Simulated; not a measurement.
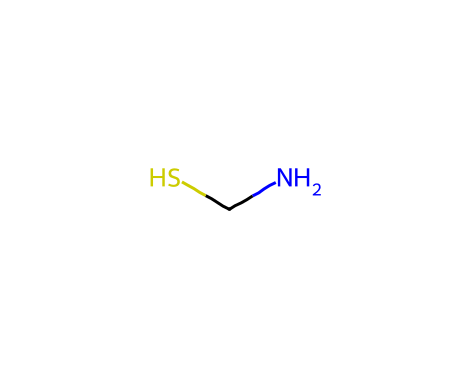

Computed geometry: PBE0-D4/def2-TZVP optimisation. No frequency run is at hand to confirm it as a minimum. Level of theory: RKS PBE0-D4/def2-TZVPP.

> What is the dispersion correction?

−9.7 kJ/mol.

> What is the HOMO energy (Kohn–Sham orbital)?

−6.94 eV.

> What is the HOMO–LUMO gap?

7.34 eV.

Cost: the PBE0-D4/def2-TZVPP run behind this (8 atoms in its input) took 2.2 s on 2 threads of Arm Neoverse V1. The host was shared, and the program was a development build.
